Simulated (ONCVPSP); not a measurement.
## Co: pseudopotential generation

- system: cobalt (Co, Z = 27), core [Ne], reference valence 3s2 3p6 3d7 4s1 (an ion of charge +1), valence charge 17.
- method: ONCV potential, PBEsol, scalar-relativistic, made with ONCVPSP 4.0.1

### The input
```
# ATOM AND REFERENCE CONFIGURATION
# atsym  z   nc   nv     iexc    psfile
  Co 27.00    3    4  -116133      upf
#
#   n    l    f
    1    0    2.00
    2    0    2.00
    2    1    6.00
    3    0    2.00
    3    1    6.00
    3    2    7.00
    4    0    1.00
#
# PSEUDOPOTENTIAL AND OPTIMIZATION
# lmax
    3
#
#   l,   rc,      ep,       ncon, nbas, qcut
    0    1.25    0.00    4    6    8.30
    1    0.80    0.00    3    6    9.90
    2    1.00    0.00    3    7   16.10
    3    1.05    0.26    4    8   10.50
#
# LOCAL POTENTIAL
# lloc, lpopt,  rc(5),   dvloc0
    4    3    0.60    2.00
#
# VANDERBILT-KLEINMAN-BYLANDER PROJECTORs
# l, nproj, debl
    0    2    2.20
    1    2    1.60
    2    3    1.40
    3    2    4.00
#
# MODEL CORE CHARGE
# icmod, fcfact, rcfact
    1    0.70    0.00
#
# LOG DERIVATIVE ANALYSIS
# epsh1, epsh2, depsh
   -6.00    5.00    0.04
#
# OUTPUT GRID
# rlmax, drl
    6.00    0.01
#
# TEST CONFIGURATIONS
# ncnf
    4
# nvcnf
#   n    l    f
    4
    3    0    2.00
    3    1    6.00
    3    2    7.00
    4    0    2.00
#
    4
    3    0    2.00
    3    1    6.00
    3    2    7.00
    4    0    0.00
#
    4
    3    0    2.00
    3    1    6.00
    3    2    6.00
    4    0    0.00
#
    4
    3    0    1.00
    3    1    6.00
    3    2    7.00
    4    0    2.00
#
```

Hardware: 1 CPU thread, shared host.

Command:
```bash
oncvpsp.x < Co.dat > Co.out
```

### Log (extracts)
```
ONCVPSP  (Optimized Norm-Conservinng Vanderbilt PSeudopotential)
scalar-relativistic version 4.0.1

ONCVPSP  (Optimized Norm-Conservinng Vanderbilt PSeudopotential)
scalar-relativistic version 4.0.1 03/01/2019

While it is not required under the terms of the GNU GPL, it is
suggested that you cite D. R. Hamann, Phys. Rev. B 88, 085117 (2013)
in any publication utilizing these pseudopotentials.

test_data: must have ncon+3 <= nbas <= ncon+5, l=   0
 for nproj=2
ERROR: test_data found   1 ERROR; stopping
```

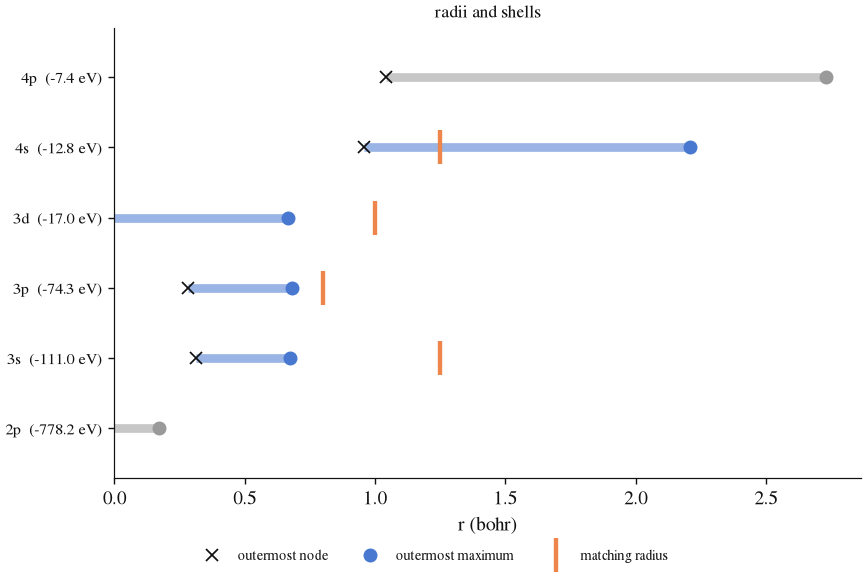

**Figure 1.** Outer shells of the all-electron reference atom: each bar runs from the outermost node (or the nucleus) to the outermost maximum of u(r); the tick is the radius chosen for the pseudo-wave. Shells without a tick have no pseudo-wave of their own. Levels, nodes and maxima are from ld1.x, scalar-relativistic.

- Radii against the shells: 3s: 1.25 bohr, outside the maximum; 3p: 0.80 bohr, outside the maximum; 3d: 1.00 bohr, outside the maximum; 4s: 1.25 bohr, between node and maximum.

### What the run reported

- outcome: refused by the program

### What went wrong

The generator stopped with the message “test_data: must have ncon+3 <= nbas <= ncon+5, l= 0”. In words: the input breaks a rule of the program on the basis size: nbas must lie between ncon + 3 and ncon + 5.

Cost: the ONCVPSP run behind this lasted 0.01 s of wall time on one thread (processor not recorded).
